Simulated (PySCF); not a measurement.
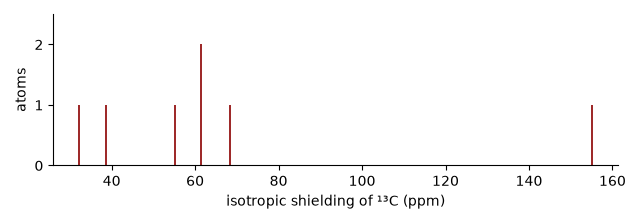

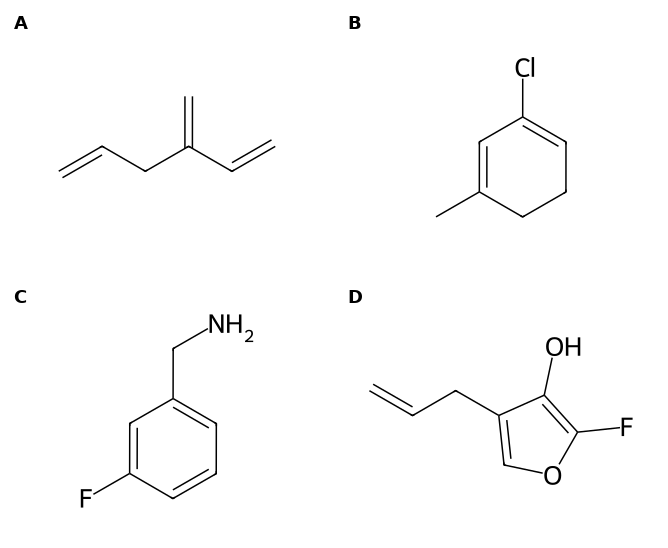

The sticks are computed shieldings of one of the molecules, for one fixed geometry (GFN2-xTB) with near-equal lines merged to their mean. Low shielding means a high chemical shift. Method: GIAO PBE0/pcSseg-1 NMR shielding, non-relativistic, gas phase (PySCF 2.14.0).

Match the spectrum to a structure.

Answer. D, `C=CCc1coc(F)c1O`. Its 7 C atoms give lines at 32.1, 38.7, 55.2, 61.5 (2 atoms), 68.3, 155.2 ppm.

Time and hardware: 4 timed runs behind this (PBE0/pcSseg-1 NMR shielding; inputs of 17 atoms) took 19 to 36 s of wall time each, on one thread (processor not recorded).
